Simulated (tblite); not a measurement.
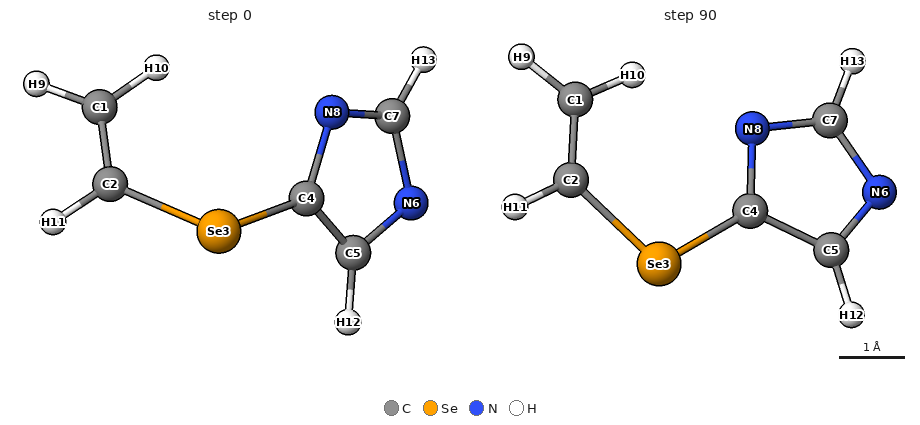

The structure of C5H5N2Se (multiplicity 2) before (left) and after (right) a relaxation, at one scale.

A ball-and-stick model, seen at a tilt.

These are results of GFN2-xTB geometry optimisation, gas phase in tblite 0.8.0, not measurements. 

Question: What changed between the two?

Answer: Over 90 geometry steps the energy falls by 1.067 eV. The atom that moves furthest after the best rigid fit is Se3 (0.91 Å). Largest moves by element: Se 0.91 Å, H 0.76 Å, N 0.75 Å, C 0.41 Å. Near-neighbour distances that change, for instance: C5–N6 1.435 → 1.309 Å, C4–N8 1.438 → 1.346 Å, C4–C5 1.351 → 1.439 Å, Se3–C4 1.923 → 1.840 Å. Among the angles between lasting bonds that change: Se3–C2–H11 118.1° → 110.3°, C2–Se3–C4 112.6° → 106.3°, C1–C2–H11 118.3° → 123.3°. Among other motions, torsion angles change about Se3–C4 by about 60°, C2–Se3 by about 35°. The run took 0.95 s on 1 thread of AMD EPYC 7R43 64-Core Processor, with other jobs on the host.
